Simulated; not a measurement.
# HF···CO2: what the fields show

Input

```
crystal:
  periodic: [false, false, false]
  atoms:
    - {symbol: F, position_ang: [0.002391, 0.092794, -2.413084]}
    - {symbol: H, position_ang: [-0.078050, 0.357792, -1.531058]}
    - {symbol: O, position_ang: [0.195014, -0.818435, 2.241023]}
    - {symbol: C, position_ang: [0.026338, -0.154319, 1.314927]}
    - {symbol: O, position_ang: [-0.145693, 0.522270, 0.388193]}
basis:
  gaussian: {orbitals: "def2-TZVPPD.json"}
hamiltonian: {xc: pbe0, dispersion: d4}
output: {orbitals: {seedname: orbitals}}
```

Command:

```sh
dft run in.yaml --threads 2 --pin off --events-out ev --progress --plain --max-ram 5222MiB
```

Geometry: PBE0-D4/def2-TZVP.

All numbers below come from an electronic-structure code, RKS PBE0-D4/def2-TZVPPD.

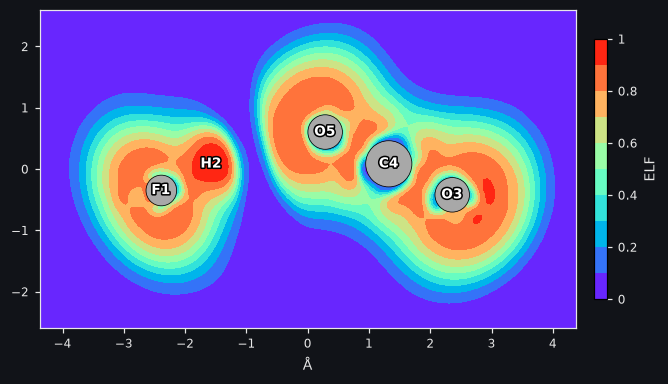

Figure 1. ELF on the molecular plane. Grey discs cover the atomic cores.

Question: Interpret the plot.

Answer:
- The section cuts through F, H, O and C sites.
- O5···H2 (1.93 Å): the ELF dips to about 0.05 between them (by its geometry a hydrogen bond between the two molecules, with no shared pair).
- C–O (1.15 Å): the ELF peaks at about 0.85 between the atoms: a short, multiple covalent bond.
- F–H (0.92 Å): the ELF climbs to about 1 towards the hydrogen, as it does in any bond to H: an ordinary covalent bond to hydrogen.
- The ELF also peaks beside F1, O3 and O5, away from the bonds: lone-pair regions.

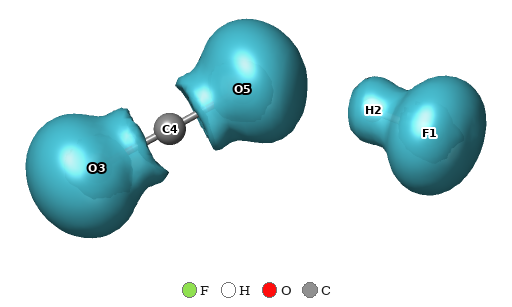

Figure 2. Isosurface of the ELF at 0.75 (cyan), seen at a tilt. Only the valence region is drawn (cores and ρ < 0.01 e/Å³ removed).

Question: Describe the localisation domains.

Answer: At this value the surface marks out two regions on O in which the atom's valence shell and bonds are merged and one joined region spread over several atoms (F, H), in which their bonds and any lone pairs are merged.

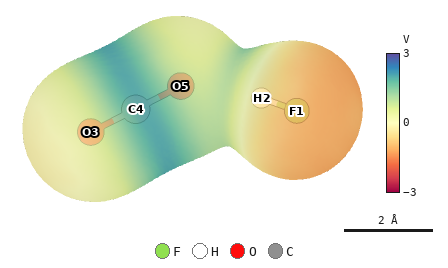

Figure 3. The electrostatic potential painted on the density surface at 0.002 e/bohr³, seen at a tilt; red is negative and blue positive.

Question: Which sites attract a positive test charge, and which a negative one?

Answer: A positive charge is drawn to the negative regions and a negative charge to the positive ones. The most negative region (about −1.2 V) lies over F1, the most positive (about +2.1 V) over C4.

Cost: the PBE0-D4/def2-TZVPPD run behind this (5 atoms in its input) needed 1.2 s of wall time on 2 threads of Arm Neoverse V2. The host was shared, and the program was a development build.
